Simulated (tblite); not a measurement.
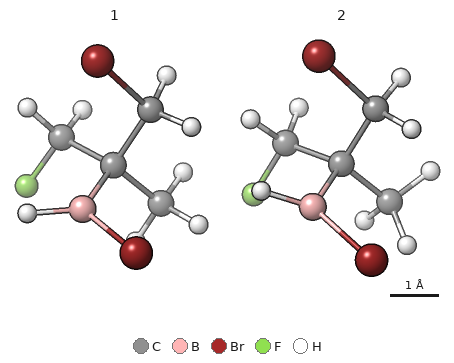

Two geometries of C4H8BBr2F, drawn at one scale. One is the start of a relaxation, the other its converged end. Style: ball-and-stick. Shown from a free direction.

Method: tblite 0.8.0, GFN2-xTB geometry optimisation, gas phase. 

Which geometry has the lower energy?

Answer. Structure 1 is the relaxed one. After 79 geometry steps the energy has fallen by 15.1 kcal/mol. The largest move after the best rigid fit is that of an H atom, 0.66 Å. By element the largest moves are H 0.66 Å, Br 0.29 Å, F 0.18 Å, C 0.13 Å, B 0.10 Å. Among the contacts that change: B–Br 1.987 → 1.853 Å, C–C 1.500 → 1.542 Å, B–H 1.200 → 1.169 Å, Br–C 1.932 → 1.960 Å. Bond angles that change, for instance: C–B–H 115.4° → 122.0°, C–C–H 106.7° → 111.7°, C–C–C 113.5° → 108.5°. Among other motions, groups turn about C–C by about 35°. Cost: 0.66 s on 1 thread of Arm Neoverse V1, with other jobs on the host.
